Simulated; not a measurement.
# B on Ag(110): the work function

The potential energy of an electron, averaged over planes parallel to the surface, for a clean slab of Ag(110) and one with B on its upper face (PBE). Zero is each slab's Fermi level.

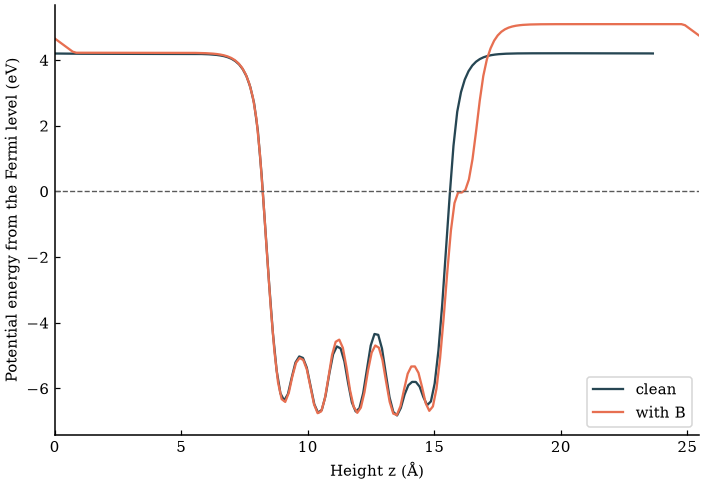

There is one B atom to 23.7 Å² of surface. B raises the work function of the covered face from 4.20 to 5.09 eV; the bare lower face of the same slab stays at 4.22 eV. A rise means that the layer carries a dipole with its negative end outwards, of 0.12 e Å for each adsorbate. The slopes at the cell's edges are the counter-step of the dipole correction.

Unless a measurement is named, the values are calculated.

What the underlying runs cost (PBE, cutoff 420 eV), all on 4 threads of Arm Neoverse V1, shared host:

| run | formula | atoms | k-mesh | wall time |
| --- | --- | --- | --- | --- |
| relaxation of atoms | Ag | 5 | 7×10×1 | 27 s |
| relaxation of atoms and DOS | Ag10B | 22 | 4×5×1 | 9.4 min |
